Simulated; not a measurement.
# Neighbours in AlGa₃As₄, shell by shell

AlGa₃As₄, cubic, space group P4̄3m (No. 215); a = 5.669 Å. Cell and atoms were relaxed with r²SCAN.

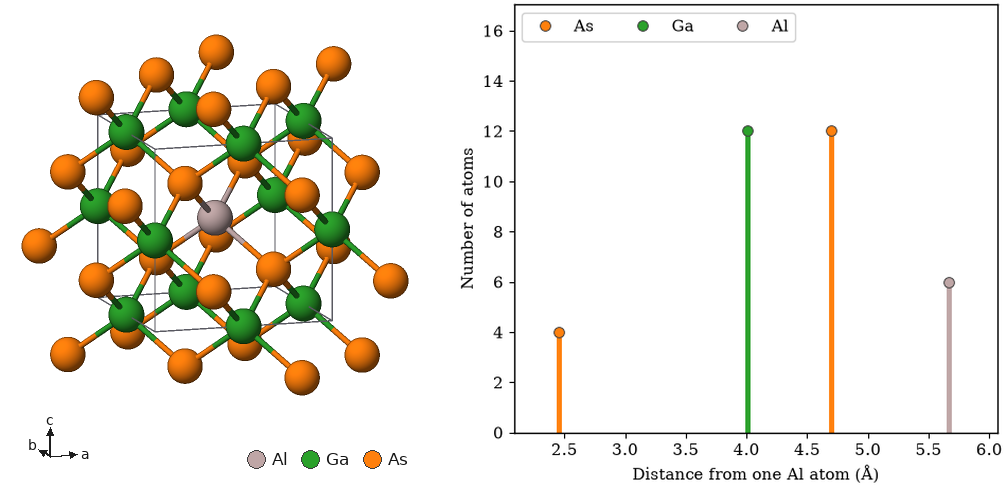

Counting outward from one Al, the atoms come in shells: 4 As at 2.45 Å, 12 Ga at 4.01 Å, 12 As at 4.70 Å and 6 Al at 5.67 Å. These are the distances at which a pair distribution function of the crystal peaks. The nearest other Al atoms lie 5.67 Å away, 2.31 times as far as the first shell.

| distance (Å) | element | atoms |
| --- | --- | --- |
| 2.452 | As | 4 |
| 4.008 | Ga | 12 |
| 4.701 | As | 12 |
| 5.669 | Al | 6 |

The structure was constructed for the calculation and doesn't come from an experiment.

Measured cost: 49 s on 4 threads of AMD EPYC (Zen 3), shared host (cell relaxation, r2SCAN, AlGa3As4, 8 atoms, k-mesh 4×4×4, cutoff 500 eV).
